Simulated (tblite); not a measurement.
## Geometry relaxation, with input and output: C7H9NSi

C7H9NSi, computed with GFN2-xTB geometry optimisation, gas phase (tblite 0.8.0).

It belongs to a series of runs on one base structure; here: H on C replaced by CN.

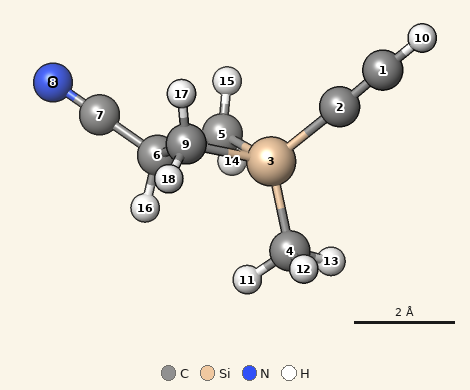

**Figure 1.** The starting structure (ball-and-stick view, seen at a tilt; atoms are numbered from 1 in the order of the input). Bond lengths as drawn: C–C 1.20 to 1.57 Å, C–H 1.08 to 1.10 Å, C–N 1.17 Å and C–Si 1.84 to 1.88 Å.

Input:
```
{"job": {"kind": "relax", "xc": "GFN2-xTB", "basis": "xTB"}, "charge": 0, "multiplicity": 1}
C     -3.047400    -1.887900     0.031700
C     -2.144400    -1.110400    -0.068000
Si    -0.718500     0.061600    -0.192600
C     -1.107000     1.738500    -0.848700
C      0.877700    -0.619800    -0.896100
C      1.654600     0.147700     0.225800
C      2.864900    -0.522500     0.684800
N      3.832700    -1.055400     1.059100
C      0.473800     0.121500     1.259000
H     -3.873100    -2.571600     0.118300
H     -0.220000     2.365500    -0.891700
H     -1.840800     2.244300    -0.207800
H     -1.530900     1.685000    -1.840100
H      1.122800    -0.303100    -1.925100
H      0.931200    -1.701700    -0.844200
H      1.905200     1.179300    -0.066100
H      0.417500    -0.768700     1.887800
H      0.393000     1.004100     1.895500
```

The first line tells a small driver script what to run in tblite; the rest is the geometry in Å.

Hardware: 1 CPU thread, shared host.

Run as:
```bash
OMP_NUM_THREADS=1 python <driver script> task.json out
```

Output:
```
step      E/eV     max force
  0    -654.82336    2.678
  1    -654.77536    7.146
  2    -654.96015    1.047
  3    -654.96363    2.976
  4    -655.00677    0.513
  5    -655.02882    0.506
  6    -655.05339    0.536
  7    -655.06511    0.312
  8    -655.07271    0.248
  9    -655.07780    0.223
 10    -655.08074    0.122
 11    -655.08256    0.105
 12    -655.08388    0.105
 13    -655.08511    0.106
 14    -655.08636    0.094
 15    -655.08768    0.114
 16    -655.08908    0.152
 17    -655.09066    0.182
 18    -655.09266    0.203
 19    -655.09550    0.220
 20    -655.09951    0.227
 21    -655.10464    0.222
 22    -655.11047    0.218
 23    -655.11638    0.199
 24    -655.12213    0.177
 25    -655.12817    0.223
 26    -655.13302    0.179
 27    -655.13505    0.090
 28    -655.13583    0.074
 29    -655.13649    0.090
 30    -655.13730    0.134
 31    -655.13835    0.210
 32    -655.13947    0.132
 33    -655.14045    0.055
 34    -655.14074    0.054
 35    -655.14131    0.066
 36    -655.14172    0.056
 37    -655.14229    0.066
 38    -655.14295    0.074
 39    -655.14373    0.104
 40    -655.14449    0.104
 41    -655.14519    0.063
 42    -655.14582    0.065
 43    -655.14640    0.076
 44    -655.14703    0.107
 45    -655.14777    0.111
 46    -655.14858    0.084
 47    -655.14929    0.062
 48    -655.14983    0.065
 49    -655.15029    0.084
 50    -655.15084    0.076
 51    -655.15147    0.074
 52    -655.15204    0.093
 53    -655.15251    0.082
 54    -655.15305    0.159
 55    -655.15391    0.161
 56    -655.15558    0.186
 57    -655.15670    0.120
 58    -655.15761    0.143
 59    -655.15814    0.102
 60    -655.15850    0.160
 61    -655.15894    0.053
 62    -655.15937    0.061
 63    -655.15964    0.045
 64    -655.16015    0.066
 65    -655.16082    0.099
 66    -655.16137    0.057
 67    -655.16160    0.093
 68    -655.16171    0.138
 69    -655.16193    0.071
 70    -655.16211    0.041
 71    -655.16231    0.050
 72    -655.16257    0.046
 73    -655.16283    0.041
 74    -655.16311    0.037
 75    -655.16330    0.079
 76    -655.16350    0.066
 77    -655.16371    0.041
 78    -655.16401    0.078
 79    -655.16420    0.028
 80    -655.16434    0.029
 81    -655.16448    0.026
 82    -655.16454    0.024
 83    -655.16457    0.032
 84    -655.16460    0.037
 85    -655.16462    0.025
 86    -655.16463    0.027
 87    -655.16464    0.013
 88    -655.16465    0.009
```

Trajectory as extended XYZ (Å, eV, eV/Å), 12 of the 89 frames kept, from step=0 to step=88:
```
18
Properties=species:S:1:pos:R:3:forces:R:3 step=0 energy=-654.82336
C    -3.0474   -1.8879    0.0317   -1.1610  -0.9170   0.1170
C    -2.1444   -1.1104   -0.0680    0.4930   0.4720  -0.0570
Si   -0.7185    0.0616   -0.1926   -0.9360  -1.1360   0.2650
C    -1.1070    1.7385   -0.8487   -0.5800   1.1980  -0.0260
C     0.8777   -0.6198   -0.8961    0.6770   0.6110  -1.0680
C     1.6546    0.1477    0.2258    0.0760  -1.2730   0.5730
C     2.8649   -0.5225    0.6848    1.4700  -0.7170   0.5640
N     3.8327   -1.0554    1.0591   -2.2490   1.1730  -0.8590
C     0.4738    0.1215    1.2590    0.2430   0.6860   0.4190
H    -3.8731   -2.5716    0.1183    0.6300   0.4930  -0.0690
H    -0.2200    2.3655   -0.8917   -0.0440   0.0310  -0.0290
H    -1.8408    2.2443   -0.2078    0.2070  -0.0720  -0.2310
H    -1.5309    1.6850   -1.8401   -0.0840   0.0610  -0.2100
H     1.1228   -0.3031   -1.9251    0.2210  -0.2740   0.4220
H     0.9312   -1.7017   -0.8442    0.3790   0.0480   0.1560
H     1.9052    1.1793   -0.0661   -0.1000  -0.3880   0.0490
H     0.4175   -0.7687    1.8878    0.4150   0.1460  -0.1500
H     0.3930    1.0041    1.8955    0.3410  -0.1420   0.1330
18
Properties=species:S:1:pos:R:3:forces:R:3 step=8 energy=-655.07271
C    -3.0834   -1.9068    0.0340   -0.1330  -0.0970   0.0090
C    -2.1746   -1.1280   -0.0652    0.0410   0.0440  -0.0020
Si   -0.7541    0.0398   -0.1931   -0.0610  -0.0140   0.0070
C    -1.1434    1.7699   -0.8587   -0.0420   0.0020  -0.0160
C     0.8913   -0.6026   -0.9256    0.0180  -0.0620   0.0710
C     1.6254    0.0942    0.2436    0.0920   0.1340  -0.0390
C     2.8294   -0.5375    0.6893   -0.0050  -0.1280   0.0350
N     3.7954   -1.0395    1.0434    0.0040  -0.0520   0.0220
C     0.4717    0.1485    1.2719    0.0480  -0.0720  -0.0170
H    -3.8845   -2.5857    0.1182    0.0290   0.0260  -0.0070
H    -0.2393    2.3732   -0.8966   -0.0480   0.0050  -0.0120
H    -1.8575    2.2806   -0.2217   -0.0580   0.0320  -0.0540
H    -1.5507    1.7168   -1.8628   -0.0640   0.0550   0.0080
H     1.2072   -0.3103   -1.9248    0.0750   0.0410   0.0930
H     1.0037   -1.6793   -0.8372   -0.0080  -0.0890  -0.0610
H     1.8939    1.1070   -0.0517    0.0720   0.2290  -0.0630
H     0.4879   -0.7474    1.8863   -0.0500  -0.0260   0.0850
H     0.4728    1.0133    1.9323    0.0890  -0.0260  -0.0610
18
Properties=species:S:1:pos:R:3:forces:R:3 step=16 energy=-655.08908
C    -3.0948   -1.9087    0.0331   -0.0160  -0.0190   0.0030
C    -2.1825   -1.1311   -0.0617    0.0740   0.0380   0.0010
Si   -0.7537    0.0394   -0.1922   -0.0520   0.0160  -0.0110
C    -1.1717    1.7702   -0.8642   -0.0160  -0.0060  -0.0020
C     0.9061   -0.6020   -0.9171   -0.0240   0.0180  -0.0290
C     1.6441    0.1010    0.2441    0.0220   0.0150  -0.0030
C     2.8380   -0.5478    0.6926   -0.0150  -0.1400   0.0570
N     3.7815   -1.0843    1.0569    0.0160  -0.0200   0.0060
C     0.4890    0.1483    1.2694   -0.0250   0.0240  -0.0010
H    -3.8946   -2.5911    0.1163    0.0590   0.0670  -0.0120
H    -0.2690    2.3757   -0.9032   -0.0350   0.0180  -0.0110
H    -1.8891    2.2911   -0.2375   -0.0130  -0.0520   0.0240
H    -1.5838    1.7317   -1.8677   -0.0130  -0.0570   0.0060
H     1.2405   -0.2952   -1.9035   -0.0010   0.0120  -0.0500
H     1.0147   -1.6827   -0.8473    0.0140   0.0020   0.0060
H     1.9154    1.1177   -0.0534    0.0200   0.0510  -0.0120
H     0.4907   -0.7420    1.8953    0.0170  -0.0010   0.0040
H     0.5104    1.0162    1.9218   -0.0120   0.0360   0.0240
18
Properties=species:S:1:pos:R:3:forces:R:3 step=24 energy=-655.12213
C    -3.0517   -1.8602    0.0255    0.0020  -0.0130   0.0040
C    -2.1129   -1.1119   -0.0433    0.0390  -0.0110  -0.0110
Si   -0.7025    0.0770   -0.1943   -0.0950   0.0700  -0.0500
C    -1.2931    1.7505   -0.8820    0.0580  -0.0190   0.0190
C     0.9628   -0.5450   -0.9251   -0.1260  -0.0750  -0.0530
C     1.7186    0.0941    0.2604   -0.0680   0.0190  -0.0270
C     2.8204   -0.6876    0.7410    0.1600   0.0740  -0.0190
N     3.7008   -1.3146    1.1214   -0.1450   0.0180  -0.0250
C     0.5462    0.2044    1.2587   -0.1310  -0.0340   0.0500
H    -3.8693   -2.5218    0.0911    0.0460   0.0340   0.0050
H    -0.4484    2.4326   -0.9563   -0.1010   0.0430  -0.0370
H    -2.0390    2.2057   -0.2336    0.0690  -0.0580  -0.0580
H    -1.7326    1.6464   -1.8723    0.0480  -0.0130   0.1110
H     1.2949   -0.2287   -1.9093    0.0480   0.0580  -0.0090
H     1.0466   -1.6274   -0.8799    0.0130  -0.0990  -0.0490
H     2.0646    1.0926   -0.0179    0.1470  -0.0130   0.0400
H     0.5139   -0.6765    1.8938   -0.0040  -0.0500   0.1070
H     0.5720    1.0767    1.9038    0.0380   0.0700   0.0010
18
Properties=species:S:1:pos:R:3:forces:R:3 step=32 energy=-655.13947
C    -3.0168   -1.8328    0.0217    0.0420   0.0150   0.0020
C    -2.0604   -1.1071   -0.0416   -0.0220  -0.0160  -0.0030
Si   -0.6740    0.1046   -0.1958    0.0670   0.0600  -0.0320
C    -1.3514    1.7399   -0.8885    0.0190  -0.0030   0.0040
C     0.9862   -0.5207   -0.9372   -0.0010   0.0090   0.0170
C     1.7495    0.0804    0.2697   -0.0130  -0.0080   0.0070
C     2.8058   -0.7568    0.7589   -0.1200   0.0420  -0.0360
N     3.6195   -1.4558    1.1564    0.0880  -0.0680   0.0380
C     0.5700    0.2336    1.2624   -0.0040   0.0000  -0.0070
H    -3.8429   -2.4796    0.0833   -0.0270  -0.0470   0.0130
H    -0.5804    2.4971   -1.0035    0.0040  -0.0440   0.0160
H    -2.1145    2.1403   -0.2268    0.0060  -0.0090  -0.0480
H    -1.8057    1.5774   -1.8623   -0.0050   0.0190   0.0510
H     1.3367   -0.1661   -1.9039   -0.0200   0.0010   0.0210
H     1.0620   -1.6082   -0.9324    0.0040   0.0420  -0.0340
H     2.1696    1.0585    0.0144   -0.0200  -0.0320   0.0040
H     0.5184   -0.6270    1.9289    0.0040   0.0410   0.0110
H     0.6196    1.1286    1.8781   -0.0010  -0.0030  -0.0210
18
Properties=species:S:1:pos:R:3:forces:R:3 step=40 energy=-655.14449
C    -2.9898   -1.8354    0.0253    0.0000  -0.0140   0.0090
C    -2.0400   -1.1030   -0.0496   -0.0110  -0.0380   0.0230
Si   -0.6618    0.1161   -0.1984    0.0060   0.0490  -0.0170
C    -1.3740    1.7339   -0.8895   -0.0200   0.0270  -0.0180
C     0.9953   -0.5018   -0.9454   -0.0060   0.0050  -0.0040
C     1.7581    0.0573    0.2809    0.0040   0.0200  -0.0150
C     2.7848   -0.8125    0.7746   -0.0930   0.0330  -0.0340
N     3.5820   -1.5306    1.1720    0.0590  -0.0620   0.0340
C     0.5767    0.2549    1.2624    0.0050   0.0080  -0.0030
H    -3.8125   -2.4857    0.0962   -0.0270  -0.0480   0.0050
H    -0.6148    2.5012   -1.0113   -0.0250  -0.0110   0.0020
H    -2.1481    2.1219   -0.2345    0.0420   0.0150   0.0420
H    -1.8398    1.5607   -1.8547    0.0510  -0.0020  -0.0290
H     1.3502   -0.1070   -1.8941   -0.0130   0.0010  -0.0090
H     1.0654   -1.5872   -0.9925    0.0110   0.0040   0.0040
H     2.2078    1.0229    0.0341    0.0440   0.0020   0.0110
H     0.5077   -0.5729    1.9663    0.0000   0.0010  -0.0040
H     0.6439    1.1734    1.8400   -0.0260   0.0090   0.0040
18
Properties=species:S:1:pos:R:3:forces:R:3 step=48 energy=-655.14983
C    -2.9624   -1.8637    0.0414    0.0240  -0.0090   0.0080
C    -2.0209   -1.1201   -0.0387    0.0030  -0.0010   0.0090
Si   -0.6625    0.1248   -0.2037    0.0250   0.0260   0.0130
C    -1.3956    1.7339   -0.8941    0.0130   0.0250  -0.0090
C     1.0011   -0.4691   -0.9569   -0.0130  -0.0130  -0.0260
C     1.7685    0.0393    0.2899   -0.0250   0.0150  -0.0220
C     2.7436   -0.8865    0.7888   -0.0540   0.0350   0.0050
N     3.5202   -1.6256    1.1898   -0.0100  -0.0550   0.0100
C     0.5798    0.2900    1.2531   -0.0010  -0.0030   0.0110
H    -3.7738   -2.5290    0.1178    0.0040  -0.0180   0.0050
H    -0.6457    2.5081   -1.0183    0.0440   0.0120   0.0040
H    -2.1631    2.1203   -0.2308   -0.0100  -0.0160  -0.0050
H    -1.8542    1.5592   -1.8624   -0.0140  -0.0070   0.0090
H     1.3504   -0.0326   -1.8892    0.0110   0.0190  -0.0080
H     1.0736   -1.5501   -1.0589    0.0120  -0.0180   0.0270
H     2.2887    0.9754    0.0673   -0.0220   0.0260  -0.0110
H     0.4929   -0.5006    1.9960    0.0130  -0.0240  -0.0100
H     0.6506    1.2327    1.7906    0.0010   0.0070  -0.0090
18
Properties=species:S:1:pos:R:3:forces:R:3 step=56 energy=-655.15558
C    -2.9201   -1.9111    0.0679    0.0510   0.0520  -0.0120
C    -2.0068   -1.1335   -0.0189   -0.0410  -0.0330  -0.0210
Si   -0.6710    0.1293   -0.2111    0.1050   0.0210   0.0700
C    -1.3843    1.7480   -0.8972    0.0040  -0.0280   0.0030
C     0.9969   -0.4468   -0.9683   -0.0230  -0.0310  -0.0500
C     1.7605    0.0449    0.2879   -0.0160  -0.0190  -0.0340
C     2.6879   -0.9260    0.7926    0.1170  -0.0560   0.0750
N     3.4191   -1.7099    1.1986   -0.1440   0.0960  -0.0670
C     0.5701    0.3142    1.2445    0.0270  -0.0060   0.0250
H    -3.7156   -2.5937    0.1466   -0.0130  -0.0480   0.0220
H    -0.6200    2.5109   -1.0134   -0.0150  -0.0040  -0.0020
H    -2.1505    2.1347   -0.2334   -0.0070   0.0240  -0.0040
H    -1.8432    1.5784   -1.8656   -0.0090   0.0240  -0.0180
H     1.3389    0.0158   -1.8915    0.0160  -0.0050   0.0110
H     1.0860   -1.5255   -1.0921   -0.0160   0.0270   0.0140
H     2.3101    0.9664    0.0741   -0.0100  -0.0150   0.0160
H     0.4931   -0.4625    2.0053   -0.0230   0.0450  -0.0320
H     0.6403    1.2727    1.7557   -0.0030  -0.0460   0.0030
18
Properties=species:S:1:pos:R:3:forces:R:3 step=64 energy=-655.16015
C    -2.8421   -1.9469    0.0948    0.0490   0.0290  -0.0040
C    -1.9558   -1.1406   -0.0110   -0.0400  -0.0280  -0.0050
Si   -0.6554    0.1590   -0.2136    0.0520  -0.0050  -0.0160
C    -1.4191    1.7526   -0.9052    0.0010  -0.0060   0.0020
C     1.0123   -0.3980   -0.9891   -0.0130  -0.0090  -0.0020
C     1.7759    0.0309    0.2923   -0.0340   0.0030   0.0090
C     2.5984   -1.0220    0.8118    0.0390  -0.0530   0.0030
N     3.2214   -1.8901    1.2241   -0.0280   0.0520  -0.0140
C     0.5888    0.3654    1.2336   -0.0390   0.0020   0.0230
H    -3.6088   -2.6610    0.1913    0.0060  -0.0130   0.0100
H    -0.6761    2.5340   -1.0311    0.0030   0.0110  -0.0040
H    -2.1895    2.1260   -0.2388   -0.0080   0.0100   0.0080
H    -1.8817    1.5704   -1.8698    0.0030  -0.0040  -0.0060
H     1.3594    0.1094   -1.8876    0.0050   0.0030   0.0450
H     1.1024   -1.4687   -1.1693   -0.0350   0.0290   0.0230
H     2.4006    0.9092    0.1114    0.0100  -0.0050  -0.0030
H     0.4891   -0.3664    2.0339   -0.0080  -0.0140  -0.0410
H     0.6714    1.3432    1.7040    0.0370  -0.0030  -0.0290
18
Properties=species:S:1:pos:R:3:forces:R:3 step=72 energy=-655.16257
C    -2.7665   -1.9816    0.1179    0.0200   0.0070   0.0060
C    -1.9151   -1.1432   -0.0162   -0.0090  -0.0090   0.0240
Si   -0.6478    0.1877   -0.2204    0.0390   0.0160  -0.0180
C    -1.4443    1.7615   -0.9121   -0.0040   0.0240  -0.0080
C     1.0179   -0.3565   -1.0008    0.0260  -0.0170  -0.0050
C     1.7797    0.0094    0.3000   -0.0050   0.0030   0.0150
C     2.5151   -1.1053    0.8228    0.0110  -0.0080   0.0050
N     3.0669   -2.0168    1.2419   -0.0060   0.0250  -0.0110
C     0.5976    0.4066    1.2227   -0.0120  -0.0050   0.0240
H    -3.5045   -2.7213    0.2379   -0.0080  -0.0210  -0.0030
H    -0.7168    2.5558   -1.0460    0.0040   0.0180  -0.0080
H    -2.2170    2.1239   -0.2426   -0.0180   0.0090  -0.0020
H    -1.9065    1.5635   -1.8735   -0.0120   0.0090  -0.0050
H     1.3815    0.1898   -1.8682   -0.0100  -0.0040  -0.0010
H     1.0946   -1.4180   -1.2283   -0.0070  -0.0020  -0.0040
H     2.4693    0.8442    0.1462   -0.0050  -0.0290  -0.0010
H     0.4741   -0.2926    2.0474   -0.0030  -0.0080   0.0010
H     0.7130    1.3992    1.6529   -0.0020  -0.0080  -0.0070
18
Properties=species:S:1:pos:R:3:forces:R:3 step=80 energy=-655.16434
C    -2.6770   -2.0201    0.1494   -0.0010   0.0180  -0.0040
C    -1.8717   -1.1396    0.0002   -0.0090  -0.0110   0.0010
Si   -0.6409    0.2217   -0.2331    0.0050   0.0240   0.0100
C    -1.4678    1.7829   -0.9237    0.0020   0.0040  -0.0060
C     1.0249   -0.3240   -1.0129    0.0020  -0.0070   0.0000
C     1.7773   -0.0178    0.3091   -0.0020  -0.0050   0.0030
C     2.4283   -1.1824    0.8355    0.0050  -0.0260  -0.0110
N     2.9151   -2.1304    1.2538   -0.0050   0.0280  -0.0050
C     0.6018    0.4386    1.2131    0.0020   0.0040   0.0050
H    -3.3848   -2.7877    0.2795    0.0080  -0.0130   0.0050
H    -0.7550    2.5899   -1.0651    0.0010  -0.0010   0.0040
H    -2.2440    2.1352   -0.2520    0.0050  -0.0080  -0.0010
H    -1.9324    1.5758   -1.8823   -0.0040  -0.0020   0.0010
H     1.4014    0.2564   -1.8525    0.0050  -0.0080   0.0090
H     1.0898   -1.3751   -1.2871   -0.0010   0.0030   0.0010
H     2.5262    0.7682    0.1805   -0.0060  -0.0010   0.0060
H     0.4558   -0.2275    2.0617   -0.0070   0.0060  -0.0150
H     0.7443    1.4423    1.6077    0.0020  -0.0070   0.0000
18
Properties=species:S:1:pos:R:3:forces:R:3 step=88 energy=-655.16465
C    -2.6510   -2.0275    0.1576    0.0030   0.0000   0.0000
C    -1.8592   -1.1359    0.0026   -0.0030   0.0020  -0.0020
Si   -0.6394    0.2349   -0.2361    0.0020   0.0060  -0.0020
C    -1.4741    1.7904   -0.9282   -0.0010   0.0010   0.0000
C     1.0251   -0.3155   -1.0157    0.0020  -0.0010   0.0000
C     1.7749   -0.0270    0.3114   -0.0070   0.0010   0.0000
C     2.4017   -1.2050    0.8359    0.0000   0.0010   0.0040
N     2.8721   -2.1599    1.2569    0.0060  -0.0070  -0.0010
C     0.6030    0.4479    1.2103   -0.0010   0.0000   0.0010
H    -3.3418   -2.8094    0.2941    0.0000  -0.0030   0.0010
H    -0.7657    2.6010   -1.0708   -0.0030   0.0000  -0.0010
H    -2.2508    2.1380   -0.2548    0.0010   0.0000   0.0000
H    -1.9401    1.5793   -1.8852    0.0010   0.0010   0.0010
H     1.4103    0.2713   -1.8466   -0.0010   0.0000  -0.0020
H     1.0843   -1.3637   -1.3017   -0.0020  -0.0010   0.0030
H     2.5389    0.7456    0.1914    0.0020   0.0020  -0.0010
H     0.4463   -0.2106    2.0622   -0.0010  -0.0010  -0.0010
H     0.7568    1.4523    1.5985    0.0010  -0.0020   0.0000
```

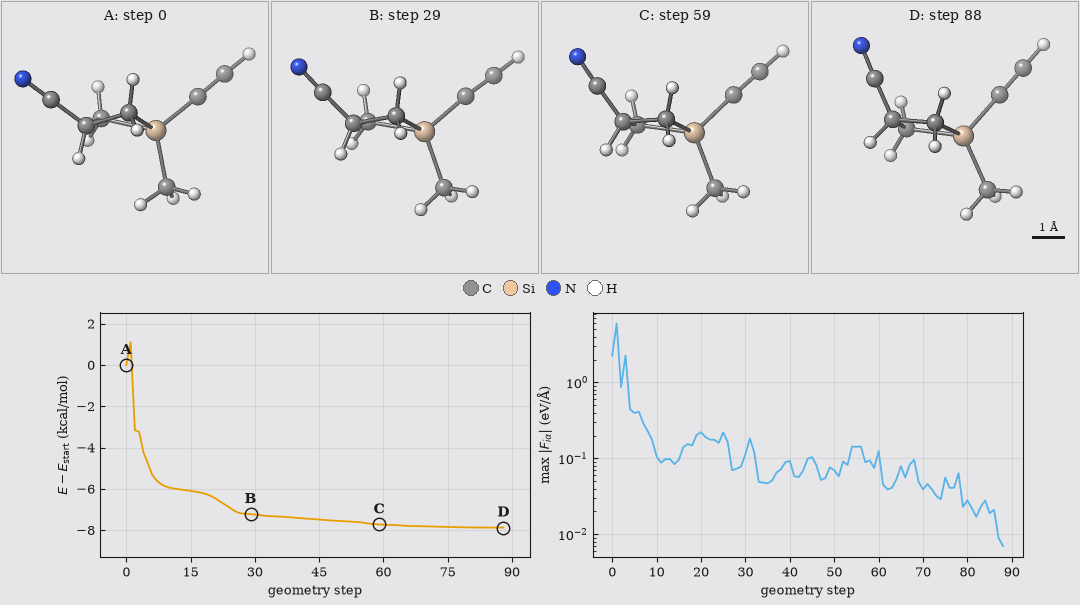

**Figure 2.** Frames of the relaxation (ball-and-stick view, seen at a tilt) above the curves, on which the letters mark them (steps are counted from 0).

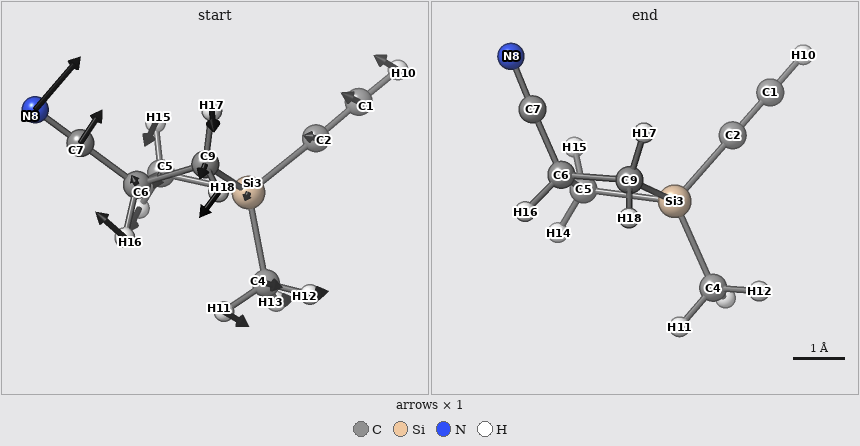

**Figure 3.** Before (left) and after (right) the relaxation, at one scale (ball-and-stick view, seen at a tilt). The black arrows give the displacements, at true length. After 88 geometry steps the energy has fallen by 7.87 kcal/mol. The largest force component goes from 2.2 to 0.007 eV/Å. The atom that moves furthest after the best rigid fit is N8 (1.48 Å). Largest moves by element: N 1.48 Å, C 0.84 Å, H 0.81 Å, Si 0.20 Å. Among the contacts that change: Si3–C4 1.842 → 1.896 Å, Si3–C5 1.873 → 1.919 Å, Si3–C9 1.879 → 1.919 Å, C6–C7 1.458 → 1.434 Å. Among the angles that change: C4–Si3–C5 112.2° → 118.0°, C5–C6–C9 95.2° → 100.8°, C2–Si3–C4 116.0° → 111.4°. (Atoms are counted from 1 in the order of the input.)

Results in brief:

| quantity | value |
| --- | --- |
| outcome | converged |
| total energy | −655.1647 eV |
| wall time | 2.8 s |
| peak memory | 0.18 GiB |

Hardware: one thread of Intel Xeon at 2.5 GHz. The machine was shared with other jobs.
